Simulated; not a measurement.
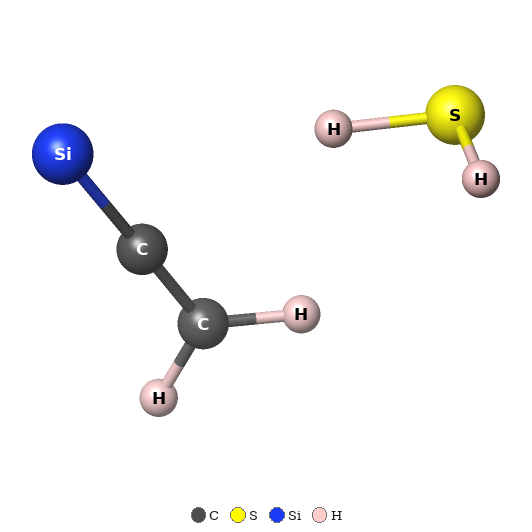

The computed structure is the end point of a PBE0-D4/def2-TZVP optimisation. No frequency run is at hand to confirm it as a minimum. Level of theory: RKS PBE0-D4/def2-TZVPP.

Q: Give the HOMO–LUMO gap at this level.

A: 3.16 eV.

Q: Estimate the HOMO energy (Kohn–Sham orbital).

A: −6.39 eV.

Q: Estimate the dispersion correction.

A: −14.6 kJ/mol.

The PBE0-D4/def2-TZVPP run behind this (8 atoms in its input) needed 2.6 s of wall time on 2 threads of Arm Neoverse V2. The host was shared with other jobs. The program was a development build.
